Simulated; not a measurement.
# SiH₂F₃: molecular dynamics (part 1 of 5)

The run: molecular dynamics of SiH₂F₃, multiplicity 2. Method and program: UKS PBE-D4/def2-SVP.

It belongs to a series of runs on one base structure; here: dynamics from the highest image of the converged band. Figures and captions count atoms from 1; the log counts them from 0 in places.

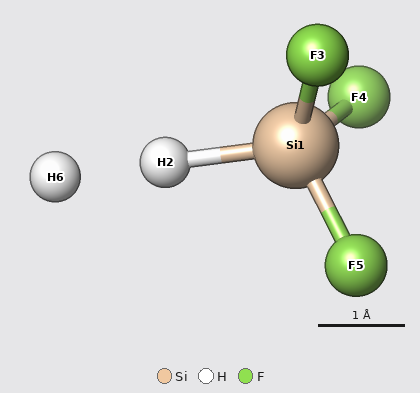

Fig. 1: The input geometry (ball-and-stick view, seen at a tilt; atoms are numbered from 1 in the order of the input). Bond lengths as drawn: F–Si 1.62 Å and H–Si 1.56 Å.

## The input
```yaml
crystal:
  periodic: [false, false, false]
  atoms:
    - { symbol: Si, position_ang: [0.0004, 1.6e-05, 0.016862] }
    - { symbol: H, position_ang: [0.000269, 1.5e-05, 1.572374] }
    - { symbol: F, position_ang: [1.510895, 7.0e-06, -0.56071] }
    - { symbol: F, position_ang: [-0.754825, 1.308171, -0.560627] }
    - { symbol: F, position_ang: [-0.75483, -1.308166, -0.560561] }
    - { symbol: H, position_ang: [-0.00031, -4.3e-05, 2.884165] }
magnetization:
  spin_polarized: true
  initial_magnetization: 1
basis:
  gaussian: { orbitals: def2-SVP }
hamiltonian:
  xc: pbe
  dispersion: d4
md:
  timestep: 0.5
  n_steps: 200
  ensemble: nve
  temperature: 300.0
  initial_velocities: maxwell_boltzmann
  seed: 5519
```

Hardware: 2 threads of Intel Xeon (Emerald Rapids), 192 GiB of memory available, shared host.

Launch command:
```bash
dft run input.yaml --threads 2 --pin off --max-ram 3072MiB --backend cpu --events-out ev --progress --plain --runs-dir out
```

## The program's output
```
Engine: dft, x86_64-unknown-linux-gnu
Functional definition: PBE
  parameter kappa = 0.804
  parameter beta = 0.06672455060314922
  exchange = pbe_x(kappa = kappa, mu = beta*pi^2/3)
  correlation = pbe_c(beta = beta)
756 factors; their error is unknown
mean field evaluation 1: about -16038.2876 eV, gradient 3.5e1 eV
mean field evaluation 2: about -16027.0220 eV, gradient 7.0e1 eV
mean field evaluation 4: about -16042.0435 eV, gradient 6.6e-1 eV
mean field evaluation 8: about -16041.9937 eV, gradient 6.0e-2 eV
mean field -16041.99369553 eV, -589.5323946569 hartree, gradient 3.7e-5 eV, S^2 0.753069; 0 other end points of the search recorded, 0 dependent functions left out
the calculation of the forces begins
reference -16041.99372756 eV, -589.5323958340 hartree; 22, 21 occupied and 48, 49 virtual orbitals, 756 factors
md step     0: t =     0.00 fs  T =   300.0 K  F+E_penalty+E_count = -16042.08274011 eV  E_kin = 0.155112 eV  conserved = -16041.92762811 eV  (25 SCF iters)
these checks for a lower state are left out or cut short: starts, cluster_reference, orbital_swaps, neighbouring_geometries, increment
756 factors; their error is unknown
mean field evaluation 16: about -16042.0459 eV, gradient 2.5e-1 eV
mean field -16041.99334223 eV, -589.5323816733 hartree, gradient 1.9e-5 eV, S^2 0.753050; 0 other end points of the search recorded, 0 dependent functions left out
the calculation of the forces begins
reference -16041.99337426 eV, -589.5323828504 hartree; 22, 21 occupied and 48, 49 virtual orbitals, 756 factors
md step     1: t =     0.50 fs  T =   299.2 K  F+E_penalty+E_count = -16042.08233435 eV  E_kin = 0.154708 eV  conserved = -16041.92762599 eV  (29 SCF iters)
[... from here on the SCF iterations and repeated set-up lines of each step are left out, up to the last step ...]
md step     2: t =     1.00 fs  T =   296.9 K  F+E_penalty+E_count = -16042.08114859 eV  E_kin = 0.153527 eV  conserved = -16041.92762185 eV  (23 SCF iters)
md step     3: t =     1.50 fs  T =   293.3 K  F+E_penalty+E_count = -16042.07924620 eV  E_kin = 0.151630 eV  conserved = -16041.92761574 eV  (24 SCF iters)
md step     4: t =     2.00 fs  T =   288.4 K  F+E_penalty+E_count = -16042.07672088 eV  E_kin = 0.149113 eV  conserved = -16041.92760764 eV  (23 SCF iters)
md step     5: t =     2.50 fs  T =   282.6 K  F+E_penalty+E_count = -16042.07369467 eV  E_kin = 0.146096 eV  conserved = -16041.92759828 eV  (24 SCF iters)
md step     6: t =     3.00 fs  T =   276.0 K  F+E_penalty+E_count = -16042.07031145 eV  E_kin = 0.142724 eV  conserved = -16041.92758758 eV  (24 SCF iters)
md step     7: t =     3.50 fs  T =   269.1 K  F+E_penalty+E_count = -16042.06673221 eV  E_kin = 0.139156 eV  conserved = -16041.92757668 eV  (25 SCF iters)
md step     8: t =     4.00 fs  T =   262.2 K  F+E_penalty+E_count = -16042.06312441 eV  E_kin = 0.135558 eV  conserved = -16041.92756601 eV  (25 SCF iters)
md step     9: t =     4.50 fs  T =   255.5 K  F+E_penalty+E_count = -16042.05965276 eV  E_kin = 0.132096 eV  conserved = -16041.92755629 eV  (23 SCF iters)
md step    10: t =     5.00 fs  T =   249.3 K  F+E_penalty+E_count = -16042.05646778 eV  E_kin = 0.128919 eV  conserved = -16041.92754828 eV  (25 SCF iters)
md step    11: t =     5.50 fs  T =   244.0 K  F+E_penalty+E_count = -16042.05369425 eV  E_kin = 0.126152 eV  conserved = -16041.92754271 eV  (25 SCF iters)
md step    12: t =     6.00 fs  T =   239.6 K  F+E_penalty+E_count = -16042.05142005 eV  E_kin = 0.123880 eV  conserved = -16041.92753983 eV  (25 SCF iters)
md step    13: t =     6.50 fs  T =   236.2 K  F+E_penalty+E_count = -16042.04968904 eV  E_kin = 0.122148 eV  conserved = -16041.92754089 eV  (30 SCF iters)
md step    14: t =     7.00 fs  T =   233.9 K  F+E_penalty+E_count = -16042.04849292 eV  E_kin = 0.120948 eV  conserved = -16041.92754513 eV  (30 SCF iters)
md step    15: t =     7.50 fs  T =   232.5 K  F+E_penalty+E_count = -16042.04777406 eV  E_kin = 0.120222 eV  conserved = -16041.92755242 eV  (29 SCF iters)
md step    16: t =     8.00 fs  T =   231.8 K  F+E_penalty+E_count = -16042.04743077 eV  E_kin = 0.119869 eV  conserved = -16041.92756186 eV  (30 SCF iters)
md step    17: t =     8.50 fs  T =   231.6 K  F+E_penalty+E_count = -16042.04733163 eV  E_kin = 0.119760 eV  conserved = -16041.92757207 eV  (29 SCF iters)
md step    18: t =     9.00 fs  T =   231.6 K  F+E_penalty+E_count = -16042.04733585 eV  E_kin = 0.119755 eV  conserved = -16041.92758073 eV  (29 SCF iters)
md step    19: t =     9.50 fs  T =   231.6 K  F+E_penalty+E_count = -16042.04732223 eV  E_kin = 0.119735 eV  conserved = -16041.92758751 eV  (27 SCF iters)
md step    20: t =    10.00 fs  T =   231.4 K  F+E_penalty+E_count = -16042.04721172 eV  E_kin = 0.119622 eV  conserved = -16041.92758971 eV  (28 SCF iters)
md step    21: t =    10.50 fs  T =   230.9 K  F+E_penalty+E_count = -16042.04699431 eV  E_kin = 0.119408 eV  conserved = -16041.92758673 eV  (28 SCF iters)
md step    22: t =    11.00 fs  T =   230.5 K  F+E_penalty+E_count = -16042.04673915 eV  E_kin = 0.119160 eV  conserved = -16041.92757871 eV  (29 SCF iters)
md step    23: t =    11.50 fs  T =   230.2 K  F+E_penalty+E_count = -16042.04659087 eV  E_kin = 0.119023 eV  conserved = -16041.92756745 eV  (29 SCF iters)
md step    24: t =    12.00 fs  T =   230.5 K  F+E_penalty+E_count = -16042.04674409 eV  E_kin = 0.119189 eV  conserved = -16041.92755482 eV  (29 SCF iters)
md step    25: t =    12.50 fs  T =   231.8 K  F+E_penalty+E_count = -16042.04740503 eV  E_kin = 0.119860 eV  conserved = -16041.92754464 eV  (25 SCF iters)
md step    26: t =    13.00 fs  T =   234.4 K  F+E_penalty+E_count = -16042.04873880 eV  E_kin = 0.121199 eV  conserved = -16041.92753983 eV  (25 SCF iters)
md step    27: t =    13.50 fs  T =   238.4 K  F+E_penalty+E_count = -16042.05082217 eV  E_kin = 0.123280 eV  conserved = -16041.92754265 eV  (24 SCF iters)
md step    28: t =    14.00 fs  T =   243.8 K  F+E_penalty+E_count = -16042.05361005 eV  E_kin = 0.126056 eV  conserved = -16041.92755369 eV  (24 SCF iters)
md step    29: t =    14.50 fs  T =   250.2 K  F+E_penalty+E_count = -16042.05692744 eV  E_kin = 0.129356 eV  conserved = -16041.92757186 eV  (23 SCF iters)
md step    30: t =    15.00 fs  T =   257.0 K  F+E_penalty+E_count = -16042.06048912 eV  E_kin = 0.132895 eV  conserved = -16041.92759401 eV  (23 SCF iters)
md step    31: t =    15.50 fs  T =   263.7 K  F+E_penalty+E_count = -16042.06394508 eV  E_kin = 0.136328 eV  conserved = -16041.92761660 eV  (28 SCF iters)
md step    32: t =    16.00 fs  T =   269.4 K  F+E_penalty+E_count = -16042.06693810 eV  E_kin = 0.139302 eV  conserved = -16041.92763577 eV  (28 SCF iters)
md step    33: t =    16.50 fs  T =   273.7 K  F+E_penalty+E_count = -16042.06916281 eV  E_kin = 0.141514 eV  conserved = -16041.92764862 eV  (29 SCF iters)
md step    34: t =    17.00 fs  T =   276.1 K  F+E_penalty+E_count = -16042.07041233 eV  E_kin = 0.142759 eV  conserved = -16041.92765348 eV  (29 SCF iters)
md step    35: t =    17.50 fs  T =   276.5 K  F+E_penalty+E_count = -16042.07060546 eV  E_kin = 0.142955 eV  conserved = -16041.92765008 eV  (29 SCF iters)
md step    36: t =    18.00 fs  T =   274.9 K  F+E_penalty+E_count = -16042.06979169 eV  E_kin = 0.142152 eV  conserved = -16041.92763944 eV  (29 SCF iters)
md step    37: t =    18.50 fs  T =   271.8 K  F+E_penalty+E_count = -16042.06813600 eV  E_kin = 0.140513 eV  conserved = -16041.92762342 eV  (29 SCF iters)
md step    38: t =    19.00 fs  T =   267.5 K  F+E_penalty+E_count = -16042.06588980 eV  E_kin = 0.138285 eV  conserved = -16041.92760518 eV  (24 SCF iters)
md step    39: t =    19.50 fs  T =   262.6 K  F+E_penalty+E_count = -16042.06334965 eV  E_kin = 0.135764 eV  conserved = -16041.92758598 eV  (24 SCF iters)
md step    40: t =    20.00 fs  T =   257.7 K  F+E_penalty+E_count = -16042.06081994 eV  E_kin = 0.133251 eV  conserved = -16041.92756860 eV  (28 SCF iters)
md step    41: t =    20.50 fs  T =   253.4 K  F+E_penalty+E_count = -16042.05857261 eV  E_kin = 0.131017 eV  conserved = -16041.92755560 eV  (23 SCF iters)
md step    42: t =    21.00 fs  T =   250.0 K  F+E_penalty+E_count = -16042.05681362 eV  E_kin = 0.129265 eV  conserved = -16041.92754822 eV  (25 SCF iters)
md step    43: t =    21.50 fs  T =   247.8 K  F+E_penalty+E_count = -16042.05566011 eV  E_kin = 0.128113 eV  conserved = -16041.92754728 eV  (25 SCF iters)
md step    44: t =    22.00 fs  T =   246.7 K  F+E_penalty+E_count = -16042.05512716 eV  E_kin = 0.127574 eV  conserved = -16041.92755287 eV  (25 SCF iters)
md step    45: t =    22.50 fs  T =   246.7 K  F+E_penalty+E_count = -16042.05512728 eV  E_kin = 0.127563 eV  conserved = -16041.92756419 eV  (24 SCF iters)
md step    46: t =    23.00 fs  T =   247.4 K  F+E_penalty+E_count = -16042.05548297 eV  E_kin = 0.127904 eV  conserved = -16041.92757894 eV  (24 SCF iters)
md step    47: t =    23.50 fs  T =   248.3 K  F+E_penalty+E_count = -16042.05595636 eV  E_kin = 0.128360 eV  conserved = -16041.92759594 eV  (23 SCF iters)
md step    48: t =    24.00 fs  T =   248.9 K  F+E_penalty+E_count = -16042.05628506 eV  E_kin = 0.128674 eV  conserved = -16041.92761151 eV  (23 SCF iters)
md step    49: t =    24.50 fs  T =   248.7 K  F+E_penalty+E_count = -16042.05623284 eV  E_kin = 0.128610 eV  conserved = -16041.92762240 eV  (23 SCF iters)
md step    50: t =    25.00 fs  T =   247.6 K  F+E_penalty+E_count = -16042.05563974 eV  E_kin = 0.128014 eV  conserved = -16041.92762582 eV  (24 SCF iters)
md step    51: t =    25.50 fs  T =   245.3 K  F+E_penalty+E_count = -16042.05446565 eV  E_kin = 0.126846 eV  conserved = -16041.92761997 eV  (24 SCF iters)
md step    52: t =    26.00 fs  T =   242.2 K  F+E_penalty+E_count = -16042.05281666 eV  E_kin = 0.125212 eV  conserved = -16041.92760472 eV  (24 SCF iters)
md step    53: t =    26.50 fs  T =   238.6 K  F+E_penalty+E_count = -16042.05094445 eV  E_kin = 0.123362 eV  conserved = -16041.92758225 eV  (24 SCF iters)
md step    54: t =    27.00 fs  T =   235.3 K  F+E_penalty+E_count = -16042.04921220 eV  E_kin = 0.121656 eV  conserved = -16041.92755663 eV  (24 SCF iters)
md step    55: t =    27.50 fs  T =   233.1 K  F+E_penalty+E_count = -16042.04802992 eV  E_kin = 0.120497 eV  conserved = -16041.92753308 eV  (24 SCF iters)
md step    56: t =    28.00 fs  T =   232.6 K  F+E_penalty+E_count = -16042.04777044 eV  E_kin = 0.120253 eV  conserved = -16041.92751713 eV  (23 SCF iters)
md step    57: t =    28.50 fs  T =   234.4 K  F+E_penalty+E_count = -16042.04868455 eV  E_kin = 0.121172 eV  conserved = -16041.92751280 eV  (23 SCF iters)
md step    58: t =    29.00 fs  T =   238.5 K  F+E_penalty+E_count = -16042.05083873 eV  E_kin = 0.123317 eV  conserved = -16041.92752159 eV  (23 SCF iters)
md step    59: t =    29.50 fs  T =   244.8 K  F+E_penalty+E_count = -16042.05409296 eV  E_kin = 0.126551 eV  conserved = -16041.92754187 eV  (23 SCF iters)
md step    60: t =    30.00 fs  T =   252.5 K  F+E_penalty+E_count = -16042.05812587 eV  E_kin = 0.130556 eV  conserved = -16041.92756941 eV  (23 SCF iters)
md step    61: t =    30.50 fs  T =   260.9 K  F+E_penalty+E_count = -16042.06250026 eV  E_kin = 0.134902 eV  conserved = -16041.92759864 eV  (24 SCF iters)
md step    62: t =    31.00 fs  T =   269.1 K  F+E_penalty+E_count = -16042.06675109 eV  E_kin = 0.139127 eV  conserved = -16041.92762385 eV  (24 SCF iters)
md step    63: t =    31.50 fs  T =   276.3 K  F+E_penalty+E_count = -16042.07047409 eV  E_kin = 0.142833 eV  conserved = -16041.92764085 eV  (23 SCF iters)
md step    64: t =    32.00 fs  T =   281.9 K  F+E_penalty+E_count = -16042.07339407 eV  E_kin = 0.145747 eV  conserved = -16041.92764746 eV  (28 SCF iters)
md step    65: t =    32.50 fs  T =   285.8 K  F+E_penalty+E_count = -16042.07540118 eV  E_kin = 0.147758 eV  conserved = -16041.92764325 eV  (25 SCF iters)
md step    66: t =    33.00 fs  T =   288.0 K  F+E_penalty+E_count = -16042.07655407 eV  E_kin = 0.148924 eV  conserved = -16041.92763027 eV  (25 SCF iters)
md step    67: t =    33.50 fs  T =   289.0 K  F+E_penalty+E_count = -16042.07705176 eV  E_kin = 0.149440 eV  conserved = -16041.92761153 eV  (25 SCF iters)
md step    68: t =    34.00 fs  T =   289.3 K  F+E_penalty+E_count = -16042.07718684 eV  E_kin = 0.149596 eV  conserved = -16041.92759058 eV  (25 SCF iters)
md step    69: t =    34.50 fs  T =   289.6 K  F+E_penalty+E_count = -16042.07728971 eV  E_kin = 0.149718 eV  conserved = -16041.92757127 eV  (24 SCF iters)
md step    70: t =    35.00 fs  T =   290.3 K  F+E_penalty+E_count = -16042.07767171 eV  E_kin = 0.150116 eV  conserved = -16041.92755579 eV  (23 SCF iters)
md step    71: t =    35.50 fs  T =   292.1 K  F+E_penalty+E_count = -16042.07857958 eV  E_kin = 0.151033 eV  conserved = -16041.92754660 eV  (23 SCF iters)
md step    72: t =    36.00 fs  T =   295.2 K  F+E_penalty+E_count = -16042.08015890 eV  E_kin = 0.152614 eV  conserved = -16041.92754500 eV  (23 SCF iters)
md step    73: t =    36.50 fs  T =   299.6 K  F+E_penalty+E_count = -16042.08243406 eV  E_kin = 0.154883 eV  conserved = -16041.92755125 eV  (23 SCF iters)
md step    74: t =    37.00 fs  T =   305.1 K  F+E_penalty+E_count = -16042.08530411 eV  E_kin = 0.157740 eV  conserved = -16041.92756424 eV  (23 SCF iters)
md step    75: t =    37.50 fs  T =   311.3 K  F+E_penalty+E_count = -16042.08855608 eV  E_kin = 0.160974 eV  conserved = -16041.92758221 eV  (25 SCF iters)
md step    76: t =    38.00 fs  T =   317.8 K  F+E_penalty+E_count = -16042.09189476 eV  E_kin = 0.164291 eV  conserved = -16041.92760345 eV  (23 SCF iters)
md step    77: t =    38.50 fs  T =   323.7 K  F+E_penalty+E_count = -16042.09498398 eV  E_kin = 0.167360 eV  conserved = -16041.92762382 eV  (25 SCF iters)
md step    78: t =    39.00 fs  T =   328.5 K  F+E_penalty+E_count = -16042.09750405 eV  E_kin = 0.169864 eV  conserved = -16041.92763955 eV  (24 SCF iters)
md step    79: t =    39.50 fs  T =   331.8 K  F+E_penalty+E_count = -16042.09921039 eV  E_kin = 0.171563 eV  conserved = -16041.92764718 eV  (25 SCF iters)
md step    80: t =    40.00 fs  T =   333.3 K  F+E_penalty+E_count = -16042.09998706 eV  E_kin = 0.172343 eV  conserved = -16041.92764447 eV  (24 SCF iters)
md step    81: t =    40.50 fs  T =   333.1 K  F+E_penalty+E_count = -16042.09988165 eV  E_kin = 0.172251 eV  conserved = -16041.92763082 eV  (24 SCF iters)
md step    82: t =    41.00 fs  T =   331.7 K  F+E_penalty+E_count = -16042.09911162 eV  E_kin = 0.171503 eV  conserved = -16041.92760827 eV  (24 SCF iters)
md step    83: t =    41.50 fs  T =   329.7 K  F+E_penalty+E_count = -16042.09803396 eV  E_kin = 0.170453 eV  conserved = -16041.92758078 eV  (23 SCF iters)
md step    84: t =    42.00 fs  T =   327.9 K  F+E_penalty+E_count = -16042.09708185 eV  E_kin = 0.169528 eV  conserved = -16041.92755386 eV  (24 SCF iters)
md step    85: t =    42.50 fs  T =   327.1 K  F+E_penalty+E_count = -16042.09667825 eV  E_kin = 0.169145 eV  conserved = -16041.92753328 eV  (23 SCF iters)
md step    86: t =    43.00 fs  T =   328.1 K  F+E_penalty+E_count = -16042.09714608 eV  E_kin = 0.169622 eV  conserved = -16041.92752360 eV  (23 SCF iters)
md step    87: t =    43.50 fs  T =   330.9 K  F+E_penalty+E_count = -16042.09863748 eV  E_kin = 0.171111 eV  conserved = -16041.92752687 eV  (23 SCF iters)
md step    88: t =    44.00 fs  T =   335.7 K  F+E_penalty+E_count = -16042.10110123 eV  E_kin = 0.173559 eV  conserved = -16041.92754214 eV  (27 SCF iters)
md step    89: t =    44.50 fs  T =   341.8 K  F+E_penalty+E_count = -16042.10429735 eV  E_kin = 0.176732 eV  conserved = -16041.92756569 eV  (23 SCF iters)
md step    90: t =    45.00 fs  T =   348.6 K  F+E_penalty+E_count = -16042.10785473 eV  E_kin = 0.180263 eV  conserved = -16041.92759209 eV  (24 SCF iters)
md step    91: t =    45.50 fs  T =   355.4 K  F+E_penalty+E_count = -16042.11135500 eV  E_kin = 0.183739 eV  conserved = -16041.92761572 eV  (25 SCF iters)
md step    92: t =    46.00 fs  T =   361.3 K  F+E_penalty+E_count = -16042.11442060 eV  E_kin = 0.186788 eV  conserved = -16041.92763221 eV  (24 SCF iters)
md step    93: t =    46.50 fs  T =   365.8 K  F+E_penalty+E_count = -16042.11678578 eV  E_kin = 0.189147 eV  conserved = -16041.92763914 eV  (25 SCF iters)
md step    94: t =    47.00 fs  T =   368.8 K  F+E_penalty+E_count = -16042.11833675 eV  E_kin = 0.190701 eV  conserved = -16041.92763565 eV  (25 SCF iters)
md step    95: t =    47.50 fs  T =   370.4 K  F+E_penalty+E_count = -16042.11911947 eV  E_kin = 0.191496 eV  conserved = -16041.92762347 eV  (25 SCF iters)
md step    96: t =    48.00 fs  T =   370.8 K  F+E_penalty+E_count = -16042.11931578 eV  E_kin = 0.191710 eV  conserved = -16041.92760613 eV  (25 SCF iters)
md step    97: t =    48.50 fs  T =   370.6 K  F+E_penalty+E_count = -16042.11919726 eV  E_kin = 0.191611 eV  conserved = -16041.92758640 eV  (24 SCF iters)
md step    98: t =    49.00 fs  T =   370.4 K  F+E_penalty+E_count = -16042.11907309 eV  E_kin = 0.191505 eV  conserved = -16041.92756788 eV  (25 SCF iters)
md step    99: t =    49.50 fs  T =   370.7 K  F+E_penalty+E_count = -16042.11923546 eV  E_kin = 0.191681 eV  conserved = -16041.92755415 eV  (24 SCF iters)
md step   100: t =    50.00 fs  T =   372.0 K  F+E_penalty+E_count = -16042.11991031 eV  E_kin = 0.192364 eV  conserved = -16041.92754604 eV  (24 SCF iters)
md step   101: t =    50.50 fs  T =   374.6 K  F+E_penalty+E_count = -16042.12122689 eV  E_kin = 0.193682 eV  conserved = -16041.92754535 eV  (23 SCF iters)
md step   102: t =    51.00 fs  T =   378.4 K  F+E_penalty+E_count = -16042.12319591 eV  E_kin = 0.195644 eV  conserved = -16041.92755222 eV  (24 SCF iters)
md step   103: t =    51.50 fs  T =   383.2 K  F+E_penalty+E_count = -16042.12570778 eV  E_kin = 0.198142 eV  conserved = -16041.92756584 eV  (24 SCF iters)
md step   104: t =    52.00 fs  T =   388.7 K  F+E_penalty+E_count = -16042.12854588 eV  E_kin = 0.200962 eV  conserved = -16041.92758364 eV  (24 SCF iters)
md step   105: t =    52.50 fs  T =   394.2 K  F+E_penalty+E_count = -16042.13141951 eV  E_kin = 0.203815 eV  conserved = -16041.92760426 eV  (24 SCF iters)
md step   106: t =    53.00 fs  T =   399.2 K  F+E_penalty+E_count = -16042.13400347 eV  E_kin = 0.206380 eV  conserved = -16041.92762373 eV  (24 SCF iters)
md step   107: t =    53.50 fs  T =   403.0 K  F+E_penalty+E_count = -16042.13599362 eV  E_kin = 0.208355 eV  conserved = -16041.92763851 eV  (25 SCF iters)
md step   108: t =    54.00 fs  T =   405.2 K  F+E_penalty+E_count = -16042.13716156 eV  E_kin = 0.209516 eV  conserved = -16041.92764549 eV  (25 SCF iters)
md step   109: t =    54.50 fs  T =   405.7 K  F+E_penalty+E_count = -16042.13740325 eV  E_kin = 0.209761 eV  conserved = -16041.92764264 eV  (25 SCF iters)
md step   110: t =    55.00 fs  T =   404.5 K  F+E_penalty+E_count = -16042.13676987 eV  E_kin = 0.209140 eV  conserved = -16041.92762958 eV  (25 SCF iters)
md step   111: t =    55.50 fs  T =   402.0 K  F+E_penalty+E_count = -16042.13547193 eV  E_kin = 0.207864 eV  conserved = -16041.92760824 eV  (28 SCF iters)
md step   112: t =    56.00 fs  T =   398.9 K  F+E_penalty+E_count = -16042.13384950 eV  E_kin = 0.206267 eV  conserved = -16041.92758239 eV  (25 SCF iters)
md step   113: t =    56.50 fs  T =   396.0 K  F+E_penalty+E_count = -16042.13231126 eV  E_kin = 0.204754 eV  conserved = -16041.92755734 eV  (25 SCF iters)
md step   114: t =    57.00 fs  T =   394.0 K  F+E_penalty+E_count = -16042.13125165 eV  E_kin = 0.203713 eV  conserved = -16041.92753858 eV  (25 SCF iters)
md step   115: t =    57.50 fs  T =   393.5 K  F+E_penalty+E_count = -16042.13096501 eV  E_kin = 0.203435 eV  conserved = -16041.92753046 eV  (24 SCF iters)
```

Time and hardware: the PBE-D4/def2-SVP dynamics run behind this (6 atoms in its input) took 2.3 min of wall time on 2 threads of Intel Xeon Platinum 8559C (Emerald Rapids). The machine was shared with other jobs. The program was a development build.
